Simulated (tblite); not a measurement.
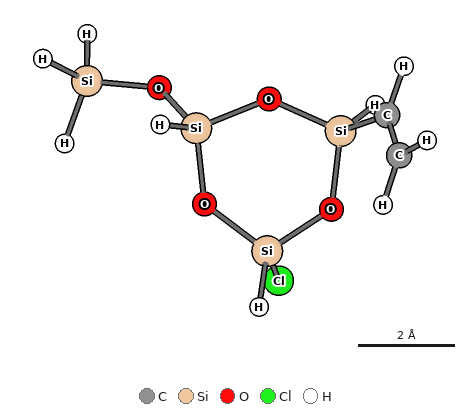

The starting structure (ball-and-stick view, seen at a tilt). Bond lengths as drawn: Cl–Si 2.05 Å, C–C 1.33 Å, C–H 1.09 to 1.10 Å, C–Si 1.84 Å, H–Si 1.47 to 1.49 Å and O–Si 1.64 to 1.68 Å.

# C2H9ClO4Si4: geometry relaxation

The run: geometry relaxation of C2H9ClO4Si4. Method and program: GFN2-xTB geometry optimisation, gas phase (tblite 0.8.0).

Input file
```
{"job": {"xc": "GFN2-xTB", "basis": "xTB", "kind": "relax"}, "charge": 0, "multiplicity": 1}
C     -3.758000    -1.353900    -0.177500
C     -2.632800    -1.789600    -0.736000
Si    -1.141300    -0.797500    -1.154100
O     -1.480900     0.844400    -1.172100
Si    -0.670600     2.120700    -0.495900
Cl     0.152800     3.168200    -2.048200
O      0.581900     1.548800     0.413800
Si     1.037400     0.003700     0.812800
O      2.630300    -0.251600     0.486900
Si     4.090900     0.190800     1.098200
O      0.085800    -1.041700    -0.078600
H     -4.583900    -2.042400     0.038300
H     -3.934000    -0.303900     0.080400
H     -2.513000    -2.848700    -0.960800
H     -0.689200    -1.178600    -2.502800
H     -1.574500     2.998600     0.292200
H      0.772500    -0.222600     2.249900
H      5.171700    -0.414200     0.271500
H      4.225300     1.671800     1.083100
H      4.224400    -0.291600     2.496000
```

The first line tells a small driver script what to run in tblite; the rest is the geometry in Å.

Launch command:
```bash
OMP_NUM_THREADS=1 python <driver script> task.json out
```

The program's output
```
step      E/eV     max force
  0   -1008.18811    1.539
  1   -1008.31956    0.825
  2   -1008.42468    0.777
  3   -1008.45822    0.842
  4   -1008.48505    0.378
  5   -1008.50081    0.358
  6   -1008.52493    0.491
  7   -1008.55268    0.540
  8   -1008.57121    0.341
  9   -1008.58080    0.242
 10   -1008.58830    0.238
 11   -1008.59493    0.280
 12   -1008.60032    0.207
 13   -1008.60427    0.119
 14   -1008.60707    0.118
 15   -1008.60934    0.118
 16   -1008.61138    0.117
 17   -1008.61346    0.141
 18   -1008.61577    0.144
 19   -1008.61788    0.109
 20   -1008.61938    0.087
 21   -1008.62057    0.084
 22   -1008.62193    0.101
 23   -1008.62366    0.121
 24   -1008.62542    0.127
 25   -1008.62680    0.084
 26   -1008.62786    0.083
 27   -1008.62895    0.068
 28   -1008.63004    0.088
 29   -1008.63088    0.077
 30   -1008.63154    0.068
 31   -1008.63222    0.065
 32   -1008.63296    0.068
 33   -1008.63357    0.056
 34   -1008.63393    0.036
 35   -1008.63393    0.036
 36   -1008.63407    0.034
 37   -1008.63462    0.039
 38   -1008.63477    0.038
 39   -1008.63520    0.043
 40   -1008.63541    0.056
 41   -1008.63563    0.038
 42   -1008.63590    0.042
 43   -1008.63621    0.044
 44   -1008.63653    0.042
 45   -1008.63683    0.043
 46   -1008.63715    0.039
 47   -1008.63748    0.042
 48   -1008.63780    0.046
 49   -1008.63809    0.038
 50   -1008.63840    0.050
 51   -1008.63878    0.051
 52   -1008.63919    0.056
 53   -1008.63959    0.059
 54   -1008.63995    0.049
 55   -1008.64032    0.044
 56   -1008.64067    0.044
 57   -1008.64096    0.035
 58   -1008.64123    0.034
 59   -1008.64153    0.043
 60   -1008.64188    0.050
 61   -1008.64222    0.037
 62   -1008.64248    0.035
 63   -1008.64273    0.036
 64   -1008.64303    0.035
 65   -1008.64332    0.035
 66   -1008.64352    0.037
 67   -1008.64366    0.035
 68   -1008.64382    0.036
 69   -1008.64412    0.047
 70   -1008.64457    0.052
 71   -1008.64502    0.044
 72   -1008.64530    0.029
 73   -1008.64547    0.035
 74   -1008.64564    0.033
 75   -1008.64585    0.032
 76   -1008.64603    0.027
 77   -1008.64616    0.024
 78   -1008.64627    0.034
 79   -1008.64640    0.031
 80   -1008.64655    0.026
 81   -1008.64667    0.021
 82   -1008.64674    0.023
 83   -1008.64680    0.021
 84   -1008.64689    0.022
 85   -1008.64699    0.028
 86   -1008.64708    0.025
 87   -1008.64715    0.020
 88   -1008.64720    0.020
 89   -1008.64725    0.022
 90   -1008.64729    0.020
 91   -1008.64735    0.019
 92   -1008.64742    0.032
 93   -1008.64753    0.044
 94   -1008.64768    0.054
 95   -1008.64790    0.060
 96   -1008.64821    0.062
 97   -1008.64864    0.060
 98   -1008.64911    0.052
 99   -1008.64949    0.039
100   -1008.64975    0.037
101   -1008.65001    0.042
102   -1008.65032    0.038
103   -1008.65060    0.055
104   -1008.65071    0.080
105   -1008.65093    0.051
106   -1008.65106    0.040
107   -1008.65135    0.026
108   -1008.65156    0.027
109   -1008.65175    0.042
110   -1008.65184    0.025
111   -1008.65191    0.015
112   -1008.65197    0.016
113   -1008.65204    0.017
114   -1008.65210    0.019
115   -1008.65217    0.017
116   -1008.65224    0.019
117   -1008.65232    0.017
118   -1008.65241    0.020
119   -1008.65252    0.025
120   -1008.65268    0.031
121   -1008.65290    0.031
122   -1008.65309    0.034
123   -1008.65325    0.034
124   -1008.65339    0.031
125   -1008.65357    0.040
126   -1008.65381    0.045
127   -1008.65411    0.041
128   -1008.65438    0.026
129   -1008.65447    0.023
130   -1008.65455    0.021
131   -1008.65468    0.023
132   -1008.65484    0.028
133   -1008.65498    0.026
134   -1008.65506    0.017
135   -1008.65513    0.019
136   -1008.65522    0.020
137   -1008.65533    0.028
138   -1008.65544    0.031
139   -1008.65557    0.026
140   -1008.65575    0.030
141   -1008.65603    0.033
142   -1008.65636    0.038
143   -1008.65662    0.030
144   -1008.65682    0.034
145   -1008.65707    0.036
146   -1008.65742    0.039
147   -1008.65782    0.045
148   -1008.65817    0.073
149   -1008.65851    0.044
150   -1008.65881    0.040
151   -1008.65903    0.037
152   -1008.65934    0.044
153   -1008.65952    0.035
154   -1008.65966    0.027
155   -1008.65978    0.023
156   -1008.65990    0.033
157   -1008.66006    0.031
158   -1008.66022    0.029
159   -1008.66040    0.027
160   -1008.66056    0.028
161   -1008.66071    0.032
162   -1008.66083    0.034
163   -1008.66102    0.042
164   -1008.66133    0.035
165   -1008.66182    0.054
166   -1008.66219    0.051
167   -1008.66260    0.057
168   -1008.66287    0.061
169   -1008.66329    0.047
170   -1008.66359    0.037
171   -1008.66393    0.036
172   -1008.66426    0.037
173   -1008.66472    0.043
174   -1008.66505    0.035
175   -1008.66513    0.102
176   -1008.66545    0.033
177   -1008.66565    0.027
178   -1008.66593    0.037
179   -1008.66609    0.034
180   -1008.66622    0.025
181   -1008.66634    0.024
182   -1008.66646    0.026
183   -1008.66659    0.026
184   -1008.66675    0.034
185   -1008.66696    0.041
186   -1008.66724    0.044
187   -1008.66758    0.035
188   -1008.66794    0.048
189   -1008.66824    0.042
190   -1008.66856    0.050
191   -1008.66897    0.053
192   -1008.66949    0.060
193   -1008.66999    0.056
194   -1008.67038    0.038
195   -1008.67071    0.049
196   -1008.67100    0.058
197   -1008.67140    0.095
198   -1008.67203    0.080
199   -1008.67290    0.052
200   -1008.67354    0.067
201   -1008.67403    0.097
202   -1008.67490    0.071
203   -1008.67573    0.051
204   -1008.67647    0.078
205   -1008.67705    0.093
206   -1008.67787    0.074
207   -1008.67808    0.148
208   -1008.67899    0.058
209   -1008.67937    0.034
210   -1008.67973    0.030
211   -1008.68027    0.054
212   -1008.68083    0.058
213   -1008.68164    0.058
214   -1008.68243    0.054
215   -1008.68327    0.067
216   -1008.68407    0.082
217   -1008.68495    0.061
218   -1008.68588    0.062
219   -1008.68672    0.063
220   -1008.68722    0.137
221   -1008.68786    0.058
222   -1008.68842    0.049
223   -1008.68962    0.058
224   -1008.69035    0.053
225   -1008.69117    0.051
226   -1008.69164    0.038
227   -1008.69197    0.044
228   -1008.69221    0.050
229   -1008.69242    0.038
230   -1008.69268    0.034
231   -1008.69296    0.033
232   -1008.69324    0.031
233   -1008.69339    0.028
234   -1008.69349    0.026
235   -1008.69359    0.024
236   -1008.69370    0.029
237   -1008.69383    0.028
238   -1008.69396    0.033
239   -1008.69413    0.029
240   -1008.69431    0.031
241   -1008.69451    0.035
242   -1008.69470    0.038
243   -1008.69488    0.030
244   -1008.69504    0.027
245   -1008.69519    0.024
246   -1008.69532    0.025
247   -1008.69544    0.026
248   -1008.69555    0.019
249   -1008.69567    0.018
250   -1008.69576    0.018
251   -1008.69585    0.017
252   -1008.69592    0.017
253   -1008.69598    0.020
254   -1008.69605    0.018
255   -1008.69611    0.022
256   -1008.69616    0.013
257   -1008.69619    0.016
258   -1008.69622    0.015
259   -1008.69624    0.009
260   -1008.69627    0.010
261   -1008.69629    0.011
262   -1008.69631    0.011
263   -1008.69633    0.009
264   -1008.69635    0.009
265   -1008.69637    0.009
266   -1008.69638    0.008
267   -1008.69640    0.007
268   -1008.69641    0.007
269   -1008.69641    0.007
270   -1008.69642    0.007
271   -1008.69643    0.007
272   -1008.69645    0.010
273   -1008.69647    0.013
274   -1008.69649    0.011
275   -1008.69651    0.008
276   -1008.69653    0.008
277   -1008.69655    0.011
278   -1008.69657    0.014
279   -1008.69658    0.012
280   -1008.69660    0.008
281   -1008.69661    0.009
282   -1008.69664    0.013
283   -1008.69666    0.016
284   -1008.69669    0.012
285   -1008.69671    0.012
286   -1008.69674    0.012
287   -1008.69678    0.020
288   -1008.69684    0.027
289   -1008.69692    0.030
290   -1008.69699    0.020
291   -1008.69704    0.018
292   -1008.69710    0.018
293   -1008.69719    0.024
294   -1008.69731    0.021
295   -1008.69744    0.027
296   -1008.69757    0.032
297   -1008.69771    0.049
298   -1008.69783    0.059
299   -1008.69797    0.040
300   -1008.69805    0.022
301   -1008.69811    0.019
302   -1008.69816    0.018
303   -1008.69822    0.015
304   -1008.69826    0.014
305   -1008.69830    0.013
306   -1008.69833    0.023
307   -1008.69835    0.010
308   -1008.69838    0.009
309   -1008.69840    0.009
310   -1008.69841    0.008
311   -1008.69843    0.010
312   -1008.69845    0.010
313   -1008.69847    0.009
314   -1008.69850    0.010
315   -1008.69852    0.009
316   -1008.69854    0.009
317   -1008.69855    0.012
318   -1008.69856    0.012
319   -1008.69858    0.010
320   -1008.69859    0.007
321   -1008.69860    0.006
322   -1008.69860    0.004
323   -1008.69861    0.006
324   -1008.69861    0.006
325   -1008.69862    0.005
326   -1008.69862    0.006
327   -1008.69863    0.005
328   -1008.69863    0.004
329   -1008.69864    0.003
```

Trajectory as extended XYZ (Å, eV, eV/Å), 5 of the 12 frames kept, from step=0 to step=329
```
20
Properties=species:S:1:pos:R:3:forces:R:3 step=0 energy=-1008.18811
C    -3.7580   -1.3539   -0.1775   -0.2910  -0.1870   0.0470
C    -2.6328   -1.7896   -0.7360   -0.6610  -0.2490   0.5980
Si   -1.1413   -0.7975   -1.1541    0.9780   1.1720  -0.1990
O    -1.4809    0.8444   -1.1721    0.7020   0.0250   0.7000
Si   -0.6706    2.1207   -0.4959    0.2700  -0.3460  -0.6770
Cl    0.1528    3.1682   -2.0482   -0.3670  -0.4950   0.7490
O     0.5819    1.5488    0.4138   -0.4330  -0.5710  -0.1540
Si    1.0374    0.0037    0.8128   -0.0960  -0.2930  -0.6170
O     2.6303   -0.2516    0.4869   -0.8660   0.3340   0.3300
Si    4.0909    0.1908    1.0982    0.3590   0.2290   0.0450
O     0.0858   -1.0417   -0.0786    0.4600   0.9500   0.3380
H    -4.5839   -2.0424    0.0383    0.3220   0.3850  -0.0850
H    -3.9340   -0.3039    0.0804    0.2080  -0.5590  -0.1980
H    -2.5130   -2.8487   -0.9608   -0.2430   0.2010   0.0800
H    -0.6892   -1.1786   -2.5028    0.1360   0.2330   0.2310
H    -1.5745    2.9986    0.2922    0.4600  -0.6750  -0.2920
H     0.7725   -0.2226    2.2499   -0.0140   0.1350  -0.6330
H     5.1717   -0.4142    0.2715   -0.5920   0.0730   0.1030
H     4.2253    1.6718    1.0831   -0.1450  -0.4250  -0.0220
H     4.2244   -0.2916    2.4960   -0.1880   0.0640  -0.3450
20
Properties=species:S:1:pos:R:3:forces:R:3 step=89 energy=-1008.64725
C    -3.6350   -1.2018   -0.2237    0.0010   0.0000   0.0070
C    -2.5009   -1.7589   -0.6218   -0.0050  -0.0010   0.0020
Si   -0.9959   -0.8197   -1.2290    0.0010   0.0010  -0.0010
O    -1.3613    0.7732   -1.2425    0.0030   0.0020   0.0050
Si   -0.6736    2.0168   -0.4735    0.0010   0.0030   0.0030
Cl    0.1793    3.1943   -1.8116    0.0020  -0.0050   0.0110
O     0.4738    1.4789    0.5301    0.0050   0.0020  -0.0050
Si    0.9110   -0.0473    0.8826    0.0010   0.0020   0.0010
O     2.4892   -0.2073    0.7007    0.0020   0.0020  -0.0070
Si    4.0217    0.2312    1.0232    0.0010   0.0020   0.0030
O     0.2137   -1.0593   -0.1643    0.0030  -0.0030   0.0000
H    -4.4718   -1.7797    0.1378   -0.0160  -0.0080  -0.0120
H    -3.7674   -0.1325   -0.2462   -0.0040   0.0100  -0.0030
H    -2.4125   -2.8371   -0.5922   -0.0090  -0.0070   0.0020
H    -0.4524   -1.1232   -2.5436    0.0040  -0.0080  -0.0040
H    -1.7052    2.6376    0.3313    0.0090  -0.0030  -0.0020
H     0.4423   -0.3241    2.2237    0.0040  -0.0050   0.0050
H     4.7942   -0.4752    0.0048   -0.0040   0.0020  -0.0020
H     4.1447    1.6842    0.9306    0.0000   0.0050   0.0000
H     4.3011   -0.2395    2.3806    0.0000   0.0080  -0.0020
20
Properties=species:S:1:pos:R:3:forces:R:3 step=179 energy=-1008.66609
C    -3.7184   -1.0701   -0.7019   -0.0170   0.0100  -0.0080
C    -2.5471   -1.6762   -0.5771   -0.0090  -0.0050   0.0020
Si   -0.8999   -0.8969   -1.0220    0.0030  -0.0040   0.0090
O    -1.1029    0.7255   -1.0820    0.0100   0.0010   0.0010
Si   -0.4813    1.8905   -0.1501    0.0100  -0.0050   0.0140
Cl    0.7270    2.9941   -1.2642   -0.0140  -0.0050   0.0060
O     0.3680    1.2352    1.0576   -0.0050  -0.0030  -0.0180
Si    0.8851   -0.2966    1.2567    0.0030   0.0160   0.0000
O     2.4655   -0.3451    1.0099    0.0010   0.0160  -0.0030
Si    3.8386    0.4513    0.6258   -0.0070  -0.0310   0.0120
O     0.1576   -1.2453    0.1674    0.0040   0.0130   0.0170
H    -4.6515   -1.5465   -0.4404    0.0040   0.0080  -0.0020
H    -3.7839   -0.0606   -1.0738   -0.0130  -0.0050   0.0030
H    -2.5281   -2.6925   -0.2040    0.0160  -0.0050  -0.0150
H    -0.2591   -1.2507   -2.2800    0.0130  -0.0020   0.0050
H    -1.5816    2.6046    0.4595   -0.0010  -0.0070   0.0040
H     0.5121   -0.6990    2.5915    0.0010   0.0030  -0.0100
H     4.4473   -0.3731   -0.4173   -0.0060  -0.0010  -0.0030
H     3.5434    1.8068    0.1682    0.0070   0.0040  -0.0080
H     4.6041    0.4551    1.8732    0.0000   0.0020  -0.0060
20
Properties=species:S:1:pos:R:3:forces:R:3 step=239 energy=-1008.69413
C    -3.5212   -1.1224   -0.9129   -0.0050   0.0040   0.0210
C    -2.3527   -1.7209   -0.7358   -0.0090  -0.0060  -0.0120
Si   -0.6938   -0.8510   -0.8055    0.0000   0.0060  -0.0070
O    -0.9684    0.7536   -0.9649   -0.0020   0.0100  -0.0090
Si   -0.5671    1.9863   -0.0013    0.0000  -0.0090  -0.0010
Cl    0.5897    3.2126   -1.0350    0.0100   0.0030  -0.0060
O     0.2544    1.4401    1.2780    0.0050  -0.0080   0.0090
Si    0.8058   -0.0555    1.6030    0.0140  -0.0080   0.0130
O     2.3896   -0.0826    1.3598    0.0060   0.0120  -0.0230
Si    3.6162    0.2140    0.3212   -0.0130  -0.0140  -0.0090
O     0.0730   -1.1046    0.6081    0.0130   0.0170  -0.0010
H    -4.4604   -1.6527   -0.8726   -0.0040  -0.0190  -0.0080
H    -3.5821   -0.0629   -1.1005    0.0120   0.0040  -0.0080
H    -2.3373   -2.7887   -0.5594    0.0000   0.0050   0.0050
H     0.2250   -1.1890   -1.8862   -0.0040   0.0000   0.0080
H    -1.7856    2.5750    0.5113   -0.0070  -0.0020   0.0020
H     0.4678   -0.3726    2.9658    0.0040  -0.0020  -0.0040
H     3.7490   -0.9583   -0.5486   -0.0190   0.0040   0.0220
H     3.3503    1.4178   -0.4656    0.0000   0.0050   0.0090
H     4.7425    0.3726    1.2381    0.0010  -0.0020   0.0010
20
Properties=species:S:1:pos:R:3:forces:R:3 step=329 energy=-1008.69864
C    -3.4685   -1.2187   -1.0879    0.0000  -0.0030  -0.0010
C    -2.3126   -1.7219   -0.6818   -0.0010   0.0020   0.0010
Si   -0.6832   -0.7978   -0.7141    0.0010   0.0000  -0.0010
O    -0.9913    0.8012   -0.8688    0.0010  -0.0010   0.0000
Si   -0.5729    2.0395    0.0816    0.0010   0.0010  -0.0020
Cl    0.5870    3.2460   -0.9729    0.0010   0.0010   0.0000
O     0.2555    1.5011    1.3609    0.0000   0.0000  -0.0010
Si    0.8230    0.0106    1.6791    0.0000   0.0000   0.0000
O     2.3974   -0.0174    1.3792    0.0000   0.0010   0.0020
Si    3.5435    0.1571    0.2282    0.0020  -0.0010   0.0010
O     0.0604   -1.0439    0.7125   -0.0020   0.0000   0.0000
H    -4.3873   -1.7851   -1.0720   -0.0020  -0.0020   0.0000
H    -3.5379   -0.2071   -1.4525    0.0020   0.0010   0.0020
H    -2.2858   -2.7456   -0.3315   -0.0020  -0.0010   0.0000
H     0.2622   -1.1076   -1.7813    0.0020  -0.0010  -0.0020
H    -1.7861    2.6354    0.5977    0.0000   0.0000   0.0010
H     0.5326   -0.3032    3.0526    0.0000  -0.0010   0.0030
H     3.4084   -0.9508   -0.7210    0.0000   0.0010  -0.0010
H     3.3893    1.4478   -0.4419   -0.0010   0.0020   0.0010
H     4.7611    0.0712    1.0311   -0.0020   0.0000  -0.0020
```

Results in brief

```csv
quantity,value
outcome,converged
total energy,−1008.6986 eV
hardware,"1 CPU thread, shared host"
wall time,4 s
peak memory,0.97 GiB
```

Hardware: one thread of Arm Neoverse V2. The machine was shared with other jobs.
